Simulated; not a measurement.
Geometry relaxation of Ge2Si

- system: Ge2Si (P1, 6 atoms in the cell)
- method: DFT PBE, scalar-relativistic, plane waves, PAW

The structure was made by a generator, so it may or may not be a known phase. The run did not end well. Figures and captions count atoms from 1; the log counts them from 0 in places.

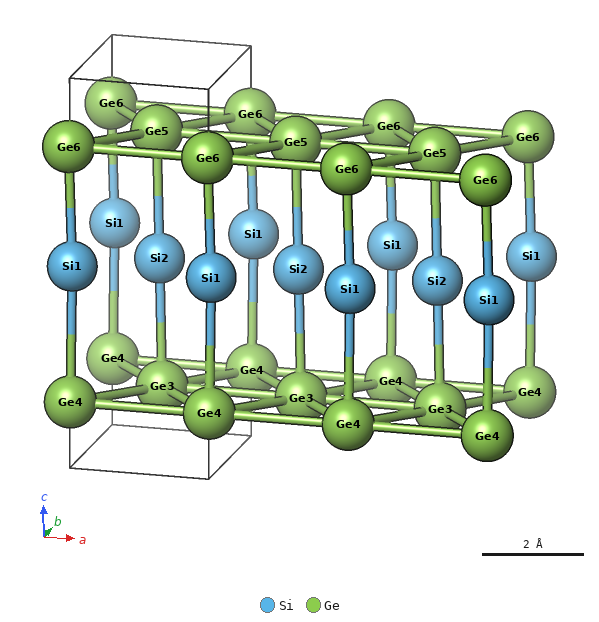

**Figure 1.** The structure as given in the input (ball-and-stick view of the cell of the calculation, repeated 3 × 1 × 1, seen slightly off an axis; atoms are numbered from 1 in the order of the input).

### Outcome

```json
{"quantity": "outcome", "value": "stopped at the time limit"}
{"quantity": "space group (tolerance 0.01 Å)", "value": "P1 (1)"}
{"quantity": "final cell", "value": "a = 2.854 Å, b = 4.751 Å, c = 7.877 Å, α = 89.93°, β = 90.08°, γ = 90.06°"}
{"quantity": "hardware", "value": "1 thread of AMD EPYC 7571, 32 GiB of memory available, shared host"}
{"quantity": "wall time", "value": "4.1 min"}
{"quantity": "peak memory", "value": "0.54 GiB"}
```

The run was cut off by its time limit, so the output is incomplete.

### The input
```yaml
crystal:
  lattice:
    - [1.4388565905, -2.4299271972, 0.062227661]
    - [-4.2186121288, -2.3733713259, 0.0057528361]
    - [-0.0790202086, 0.1554563851, -7.8979879318]
  atoms:
    - { symbol: Si, position: [1.0191545661, 0.9994967155, 0.5179470028] }
    - { symbol: Si, position: [0.4921119472, 0.5077801857, 0.4959456795] }
    - { symbol: Ge, position: [0.5167716062, 0.4876408222, 0.1701403055] }
    - { symbol: Ge, position: [0.0061778663, -0.0026411714, 0.1700515965] }
    - { symbol: Ge, position: [0.469759075, 0.5166312244, 0.8206320163] }
    - { symbol: Ge, position: [-0.0039750609, -0.0089077764, 0.8252833994] }
basis:
  ecutwfc: 420
kpoints:
  mp_grid: { grid: [8, 4, 4] }
hamiltonian:
  xc: pbe
scf:
  occupations: { method: gaussian, width: 0.2 }
  lower_state_search: "off"
output:
  forces: true
  stress: true
  eigenvalues: true
relax:
  adjacent_minimum: "off"
  f_tol: 0.025
  max_steps: 60
  cell: { stress_tol: 0.25 }
```

Run as:
```bash
dft run input.yaml --threads 1 --pin off --max-ram 2560MiB --backend cpu --events-out ev --progress --plain --runs-dir out
```

### Log
```
Engine: dft, x86_64-unknown-linux-gnu
Pseudopotentials: kind: paw
Pseudopotential: Si, paw, valence charge 4, recommended cutoff 420 eV (normal), Si.paw
Pseudopotential: Ge, paw, valence charge 14, recommended cutoff 420 eV (normal), Ge.paw
Functional definition: PBE
  parameter kappa = 0.804
  parameter beta = 0.06672455060314922
  exchange = pbe_x(kappa = kappa, mu = beta*pi^2/3)
  correlation = pbe_c(beta = beta)
Crystal: 6 atoms, lattice volume = 107.880 Å³
Basis set: ecut = 420 eV, 2123 PW (Γ), exchange–correlation on 40×72×108 points (8 copies of the dense FFT grid, shifted against one another)
Bands: 39, of which v1, the nominal top of the filled ones, is band 32 counted from 1 (31 counted from 0)
Symmetry: 1 space group operations
Space group: P1 (ITA 1), of the structure as read, at distance tolerance 4.8e-5 Å
k-points: 68 of 128 (time reversal used)
Non-local potential: Si, projectors of the file, l = 0: 2, l = 1: 2, l = 2: 2
Non-local potential: Ge, projectors of the file, l = 0: 2, l = 1: 2, l = 2: 3, l = 3: 1
PAW form: soft (Blöchl's): semilocal exchange-correlation on the pseudo side does not see the compensation charge
PAW one-centre angular grid: Si, 110 points (default); XC on 64 Gauss nodes
PAW one-centre angular grid: Ge, 590 points (default); XC on 64 Gauss nodes
Initial density: superposition of atomic densities (neutral atoms: chi_scale 0, normalization atom), corrected by the library's trained network
Initial wavefunctions: pseudopotential atomic-orbital guess
Functional: x = pbe(κ = 0.804, μ = 0.2195149727645171), c = pbe(β = 0.06672455060314922)
SCF iter   1: F=—  HF=-18449.616303 eV  |F-HF|=—  |Δ(HF+E_count)|=         —  Δρ=1.86e-3  dr2=5.93e-3  ethr=1.77e-3  ⟨swp⟩=5.6  Hψ=9931  notcnv=0
preconditioner: auto → Kerker (q_TF=auto, 2.501 Å⁻¹)  [metal: Δε(μ)=0.017 eV  Ē_g=20.240 eV  σ=0.200 eV  W_gap=0.05  n_scr=22 (ndim 8)  ℏωp=28.6 eV  f_vac=0.000  D(μ)=2.08/eV (n_scr^D=10)]
SCF iter   2: F=—  HF=-18449.614546 eV  |F-HF|=—  |Δ(HF+E_count)|=   1.76e-3  Δρ=1.21e-3  dr2=2.35e-3  ethr=9.27e-6  ⟨swp⟩=1.3  Hψ=3231  notcnv=0
SCF iter   3: F=—  HF=-18449.614374 eV  |F-HF|=—  |Δ(HF+E_count)|=   1.72e-4  Δρ=4.10e-4  dr2=1.75e-4  ethr=3.68e-6  ⟨swp⟩=2.1  Hψ=4603  notcnv=0
SCF iter   4: F=—  HF=-18449.614216 eV  |F-HF|=—  |Δ(HF+E_count)|=   1.58e-4  Δρ=1.18e-4  dr2=1.50e-5  ethr=2.73e-7  ⟨swp⟩=2.0  Hψ=4725  notcnv=0
SCF iter   5: F=—  HF=-18449.614229 eV  |F-HF|=—  |Δ(HF+E_count)|=   1.25e-5  Δρ=5.82e-5  dr2=3.66e-6  ethr=2.34e-8  ⟨swp⟩=2.0  Hψ=4741  notcnv=0
SCF iter   6: F=—  HF=-18449.614230 eV  |F-HF|=—  |Δ(HF+E_count)|=   8.35e-7  Δρ=1.22e-5  dr2=1.62e-7  ethr=5.72e-9  ⟨swp⟩=2.6  Hψ=4155  notcnv=0
SCF iter   7: F=-18449.614230 eV  HF=-18449.614230 eV  |F-HF|=6.35e-8  |Δ(HF+E_count)|=   4.77e-8  Δρ=5.57e-6  dr2=6.31e-8  ethr=1.56e-10  ⟨swp⟩=7.4  Hψ=11140  notcnv=0
SCF 1 converged in 7 iterations: F = -18449.614230 eV  dr2 = 6.31e-8
  greatest PAW one-centre occupation: 0.998 electrons in one spin orbital (limit 2), on the Ge atom at site 3 (counted from 0), in its partial waves of l = 2
relax step   1: F+E_penalty+E_count = -18449.61422961 eV  Δ(F+E_penalty+E_count) = +0.000e0 eV  max|allowed force component| = 1.106e0 eV/Å  Δτ_max = 0.0000 Å  P = +0.174 GPa  Ω = 107.880 Å³  (7 SCF iters, dr2 threshold 1.00e-7 eV, accepted)
Crystal: 6 atoms, lattice volume = 106.350 Å³
Basis set: ecut = 420 eV, 2073 PW (Γ), exchange–correlation on 40×72×108 points (8 copies of the dense FFT grid, shifted against one another)
Initial density: handed on by an earlier stage of this run
Initial wavefunctions: those handed on with the density
iter 1 solved again at ethr=6.90e-5 eV; its pass at ethr=3.10e-3 eV (dr2=4.42e-2 eV) is discarded
SCF iter   1: F=—  HF=-18449.767302 eV  |F-HF|=—  |Δ(HF+E_count)|=         —  Δρ=5.69e-3  dr2=4.47e-2  ethr=6.90e-5  ⟨swp⟩=1.0  Hψ=13136  notcnv=0
preconditioner: auto → Kerker (q_TF=auto, 2.507 Å⁻¹)  [metal: Δε(μ)=0.014 eV  Ē_g=20.274 eV  σ=0.200 eV  W_gap=0.04  n_scr=22 (ndim 8)  ℏωp=28.8 eV  f_vac=0.000  D(μ)=2.05/eV (n_scr^D=10)]
SCF iter   2: F=—  HF=-18449.763504 eV  |F-HF|=—  |Δ(HF+E_count)|=   3.80e-3  Δρ=3.53e-3  dr2=1.93e-2  ethr=6.90e-5  ⟨swp⟩=1.0  Hψ=2652  notcnv=0
SCF iter   3: F=—  HF=-18449.760554 eV  |F-HF|=—  |Δ(HF+E_count)|=   2.95e-3  Δρ=4.78e-4  dr2=2.31e-4  ethr=3.02e-5  ⟨swp⟩=2.0  Hψ=3073  notcnv=0
SCF iter   4: F=—  HF=-18449.760487 eV  |F-HF|=—  |Δ(HF+E_count)|=   6.72e-5  Δρ=2.26e-4  dr2=6.11e-5  ethr=3.62e-7  ⟨swp⟩=2.0  Hψ=4820  notcnv=0
SCF iter   5: F=—  HF=-18449.760477 eV  |F-HF|=—  |Δ(HF+E_count)|=   9.21e-6  Δρ=9.24e-5  dr2=1.57e-5  ethr=9.55e-8  ⟨swp⟩=2.8  Hψ=5281  notcnv=0
SCF iter   6: F=—  HF=-18449.760476 eV  |F-HF|=—  |Δ(HF+E_count)|=   1.28e-6  Δρ=2.16e-5  dr2=1.08e-6  ethr=2.45e-8  ⟨swp⟩=2.1  Hψ=3285  notcnv=0
SCF iter   7: F=-18449.760476 eV  HF=-18449.760476 eV  |F-HF|=2.11e-7  |Δ(HF+E_count)|=   6.20e-8  Δρ=8.39e-6  dr2=8.53e-8  ethr=9.37e-10  ⟨swp⟩=5.9  Hψ=10415  notcnv=0
SCF 2 converged in 7 iterations: F = -18449.760476 eV  dr2 = 8.53e-8
relax step   2: F+E_penalty+E_count = -18449.76047589 eV  Δ(F+E_penalty+E_count) = -1.462e-1 eV  max|allowed force component| = 2.206e-1 eV/Å  Δτ_max = 0.1191 Å  P = +0.567 GPa  Ω = 106.350 Å³  energy of the carried Pulay correction = +3.068e-4 eV  (7 SCF iters, dr2 threshold 6.00e-7 eV, accepted)
Crystal: 6 atoms, lattice volume = 107.002 Å³
Basis set: ecut = 420 eV, 2083 PW (Γ), exchange–correlation on 40×72×108 points (8 copies of the dense FFT grid, shifted against one another)
iter 1 solved again at ethr=3.57e-6 eV; its pass at ethr=3.10e-3 eV (dr2=2.28e-3 eV) is discarded
SCF iter   1: F=—  HF=-18449.799169 eV  |F-HF|=—  |Δ(HF+E_count)|=         —  Δρ=1.53e-3  dr2=2.28e-3  ethr=3.57e-6  ⟨swp⟩=1.4  Hψ=14404  notcnv=0
preconditioner: auto → Kerker (q_TF=auto, 2.504 Å⁻¹)  [metal: Δε(μ)=0.058 eV  Ē_g=20.286 eV  σ=0.200 eV  W_gap=0.16  n_scr=22 (ndim 8)  ℏωp=28.7 eV  f_vac=0.000  D(μ)=1.79/eV (n_scr^D=10)]
SCF iter   2: F=—  HF=-18449.798996 eV  |F-HF|=—  |Δ(HF+E_count)|=   1.73e-4  Δρ=9.52e-4  dr2=9.31e-4  ethr=3.57e-6  ⟨swp⟩=1.0  Hψ=2652  notcnv=0
SCF iter   3: F=—  HF=-18449.798879 eV  |F-HF|=—  |Δ(HF+E_count)|=   1.17e-4  Δρ=1.01e-4  dr2=7.74e-6  ethr=1.46e-6  ⟨swp⟩=2.0  Hψ=2970  notcnv=0
SCF iter   4: F=—  HF=-18449.798861 eV  |F-HF|=—  |Δ(HF+E_count)|=   1.82e-5  Δρ=4.51e-5  dr2=1.77e-6  ethr=9.37e-10  ⟨swp⟩=7.2  Hψ=12698  notcnv=0
SCF iter   5: F=-18449.798861 eV  HF=-18449.798861 eV  |F-HF|=1.14e-7  |Δ(HF+E_count)|=   3.42e-7  Δρ=1.63e-5  dr2=3.77e-7  ethr=9.37e-10  ⟨swp⟩=5.0  Hψ=10591  notcnv=0
SCF 3 converged in 5 iterations: F = -18449.798861 eV  dr2 = 3.77e-7
relax step   3: F+E_penalty+E_count = -18449.79886084 eV  Δ(F+E_penalty+E_count) = -3.838e-2 eV  max|allowed force component| = 8.339e-2 eV/Å  Δτ_max = 0.0189 Å  P = -0.058 GPa  Ω = 107.002 Å³  energy of the carried Pulay correction = +1.755e-4 eV  (5 SCF iters, dr2 threshold 6.00e-7 eV, accepted)
Crystal: 6 atoms, lattice volume = 106.809 Å³
Basis set: ecut = 420 eV, 2075 PW (Γ), exchange–correlation on 40×72×108 points (8 copies of the dense FFT grid, shifted against one another)
iter 1 solved again at ethr=5.04e-7 eV; its pass at ethr=3.10e-3 eV (dr2=3.23e-4 eV) is discarded
SCF iter   1: F=—  HF=-18449.801436 eV  |F-HF|=—  |Δ(HF+E_count)|=         —  Δρ=5.99e-4  dr2=3.36e-4  ethr=5.04e-7  ⟨swp⟩=2.2  Hψ=12555  notcnv=0
preconditioner: auto → Kerker (q_TF=auto, 2.505 Å⁻¹)  [metal: Δε(μ)=0.050 eV  Ē_g=20.292 eV  σ=0.200 eV  W_gap=0.14  n_scr=22 (ndim 8)  ℏωp=28.7 eV  f_vac=0.000  D(μ)=1.77/eV (n_scr^D=10)]
SCF iter   2: F=—  HF=-18449.801397 eV  |F-HF|=—  |Δ(HF+E_count)|=   3.91e-5  Δρ=3.61e-4  dr2=1.35e-4  ethr=5.04e-7  ⟨swp⟩=1.0  Hψ=2652  notcnv=0
SCF iter   3: F=—  HF=-18449.801374 eV  |F-HF|=—  |Δ(HF+E_count)|=   2.31e-5  Δρ=4.49e-5  dr2=1.99e-6  ethr=2.11e-7  ⟨swp⟩=2.0  Hψ=3160  notcnv=0
SCF iter   4: F=—  HF=-18449.801374 eV  |F-HF|=—  |Δ(HF+E_count)|=   6.13e-7  Δρ=2.02e-5  dr2=4.88e-7  ethr=6.79e-10  ⟨swp⟩=6.1  Hψ=11788  notcnv=0
SCF iter   5: F=-18449.801373 eV  HF=-18449.801374 eV  |F-HF|=3.55e-8  |Δ(HF+E_count)|=   1.51e-7  Δρ=7.65e-6  dr2=9.66e-8  ethr=6.79e-10  ⟨swp⟩=4.0  Hψ=8111  notcnv=0
SCF 4 converged in 5 iterations: F = -18449.801373 eV  dr2 = 9.66e-8
  greatest PAW one-centre occupation: 0.998 electrons in one spin orbital (limit 2), on the Ge atom at site 4 (counted from 0), in its partial waves of l = 2
relax step   4: F+E_penalty+E_count = -18449.80137347 eV  Δ(F+E_penalty+E_count) = -2.513e-3 eV  max|allowed force component| = 4.195e-2 eV/Å  Δτ_max = 0.0106 Å  P = +0.051 GPa  Ω = 106.809 Å³  energy of the carried Pulay correction = +2.144e-4 eV  (5 SCF iters, dr2 threshold 4.35e-7 eV, accepted)
```

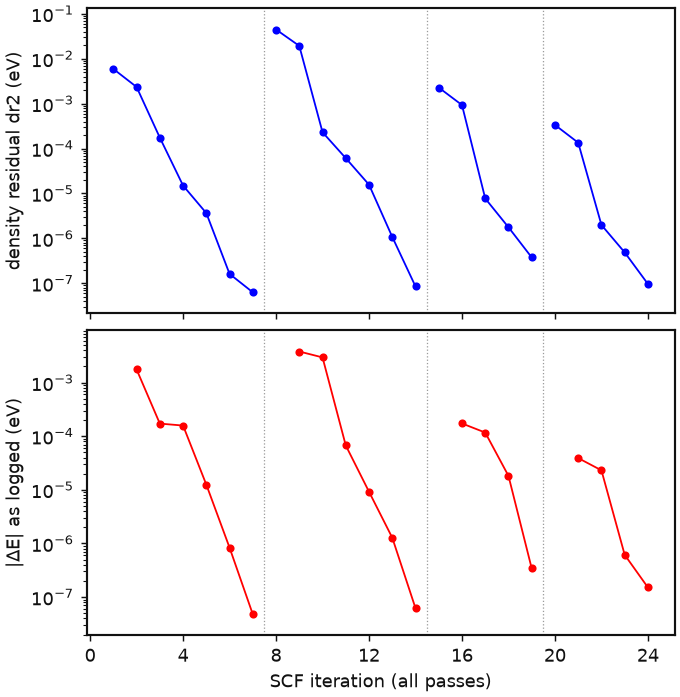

**Figure 2.** Convergence of the self-consistent field: density residual dr2 and size of the energy change against the SCF iteration. The dotted lines part the SCF passes of the relaxation: geometry steps, rejected trials and re-solves on a re-selected basis. The passes take 7, 7, 5 and 5 iterations.

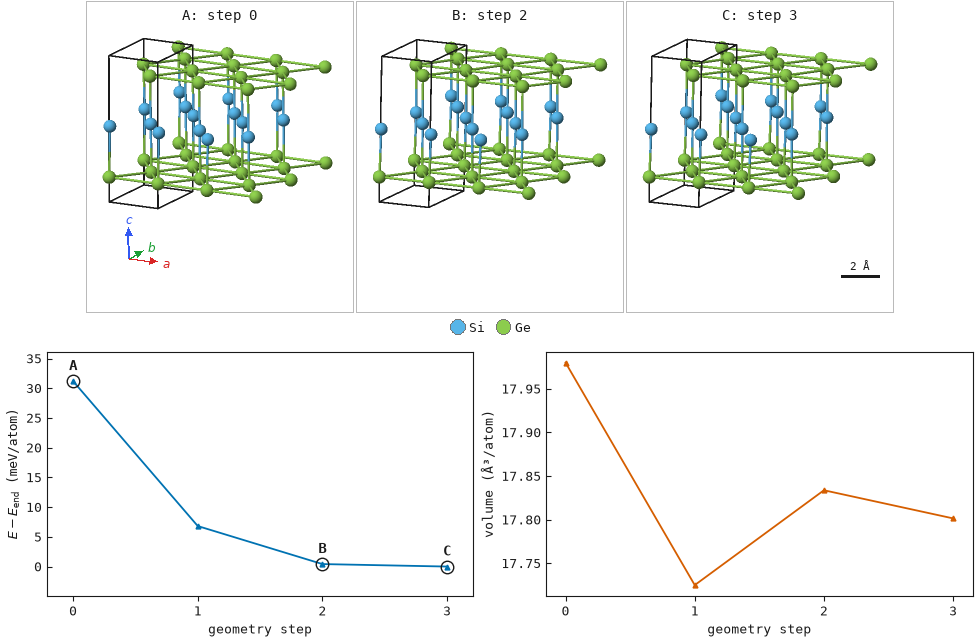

**Figure 3.** Frames of the relaxation (ball-and-stick view of the cell of the calculation, repeated 3 × 2 × 1, seen slightly off an axis) above the curves, on which the letters mark them (the first geometry is step 0 here and step 1 in the log).

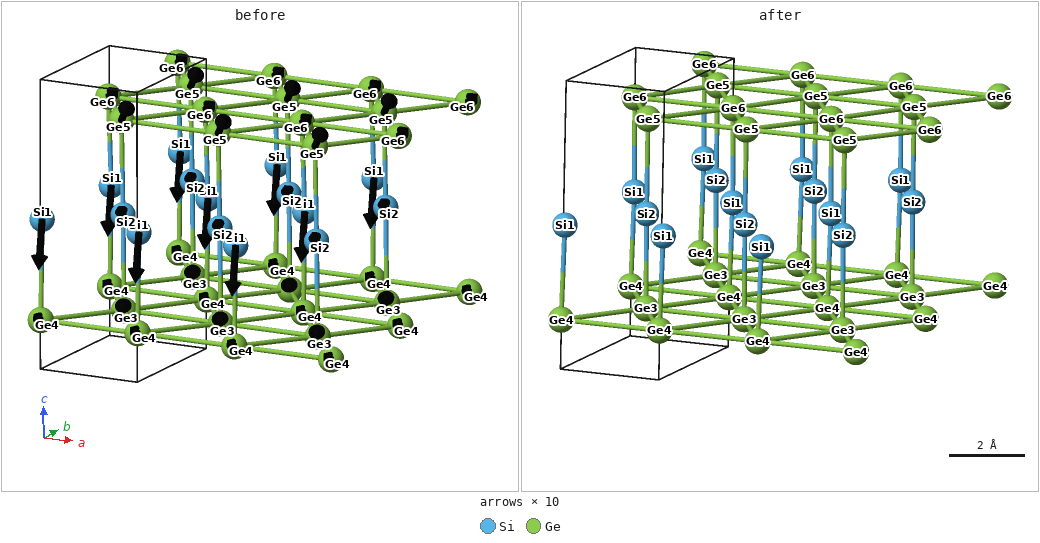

**Figure 4.** Before (left) and after (right) the relaxation, at one scale (ball-and-stick view of the cell of the calculation, repeated 3 × 2 × 1, seen slightly off an axis). The black arrows give the displacements (without the part carried along by the change of the cell), magnified 10 times. The run was cut off at its time limit before the relaxation converged, so the last structure is only a point on the way. After 3 geometry steps the energy has fallen by 31.2 meV per atom. The largest force component goes from 1.1 to 0.042 eV/Å. The pressure goes from 0.17 to 0.05 GPa. Si1 moves most relative to the cell: 0.14 Å. Largest moves by element: Si 0.14 Å, Ge 0.12 Å. Cell: a 2.825 → 2.854 Å (+1.0 %), b 4.840 → 4.751 Å (−1.8 %), c 7.900 → 7.877 Å (−0.3 %), α 90.1° → 89.9°, β 92.5° → 90.1°, γ 91.3° → 90.1°. Volume −1.0 %. Among the contacts that change: Ge5–Ge6 2.974 → 2.789 Å, Si1–Ge4 2.747 → 2.588 Å, Si1–Ge6 2.432 → 2.579 Å, Ge3–Ge4 2.885 → 2.792 Å. The space group stays P1 (No. 1). (Atoms are counted from 1 in the order of the input.)

```
Crystal: 6 atoms, lattice volume = 106.792 Å³
```

### Trajectory as extended XYZ (Å, eV, eV/Å), 4 frames, from step=1 to step=4
```
6
Lattice="1.4389 -2.4299 0.0622 -4.2186 -2.3734 0.0058 -0.0790 0.1555 -7.8980" Properties=species:S:1:pos:R:3:forces:R:3 step=1 energy=-18449.61423 pressure_GPa=0.17
Si   -2.7910   -4.7681   -4.0216   -0.0381  -0.0314   1.1064
Si   -1.4732   -2.3238   -3.8834    0.0582   0.0490   0.1046
Ge   -1.3271   -2.3866   -1.3088   -0.1273  -0.0418   0.0107
Ge    0.0066    0.0177   -1.3427    0.0430   0.0563  -0.2725
Ge   -1.5684   -2.2401   -6.4491    0.4125   0.1820  -0.2512
Ge   -0.0334    0.1591   -6.5184   -0.3482  -0.2141  -0.6979
6
Lattice="1.4404 -2.4849 -0.0512 -4.1024 -2.3559 -0.0150 0.0464 -0.1337 -7.8296" Properties=species:S:1:pos:R:3:forces:R:3 step=2 energy=-18449.76048 pressure_GPa=0.57
Si   -2.6178   -4.9488   -4.0043    0.0056  -0.0143   0.2107
Si   -1.3280   -2.4866   -3.9341   -0.0033   0.0477  -0.0768
Ge   -1.2926   -2.4656   -1.3788   -0.0674  -0.0276   0.0356
Ge    0.0060   -0.0304   -1.3506    0.0462   0.0428   0.0281
Ge   -1.3235   -2.4841   -6.5242    0.0722  -0.0148   0.0229
Ge    0.0400   -0.0874   -6.4622   -0.0533  -0.0338  -0.2206
6
Lattice="1.4330 -2.4755 0.0018 -4.1168 -2.3676 0.0081 0.0071 0.0132 -7.8772" Properties=species:S:1:pos:R:3:forces:R:3 step=3 energy=-18449.79886 pressure_GPa=-0.06
Si   -2.6567   -4.8778   -3.9382    0.0081  -0.0132   0.0826
Si   -1.3595   -2.4062   -3.9244   -0.0081   0.0419  -0.0717
Ge   -1.3188   -2.4329   -1.3534   -0.0421  -0.0186   0.0394
Ge   -0.0030    0.0073   -1.3531    0.0282   0.0237   0.0048
Ge   -1.3581   -2.3761   -6.5254    0.0388  -0.0185   0.0283
Ge    0.0081    0.0175   -6.5123   -0.0249  -0.0153  -0.0834
6
Lattice="1.4278 -2.4710 0.0014 -4.1166 -2.3725 -0.0028 -0.0074 0.0031 -7.8770" Properties=species:S:1:pos:R:3:forces:R:3 step=4 energy=-18449.80137 pressure_GPa=0.05
Si   -2.6682   -4.8818   -3.9399    0.0075  -0.0191   0.0188
Si   -1.3700   -2.4040   -3.9364   -0.0085   0.0403  -0.0419
Ge   -1.3317   -2.4348   -1.3577   -0.0171  -0.0079   0.0105
Ge   -0.0064    0.0089   -1.3507    0.0094   0.0105  -0.0007
Ge   -1.3644   -2.3911   -6.5329    0.0152  -0.0247   0.0390
Ge   -0.0040    0.0034   -6.5167   -0.0065   0.0009  -0.0256
```
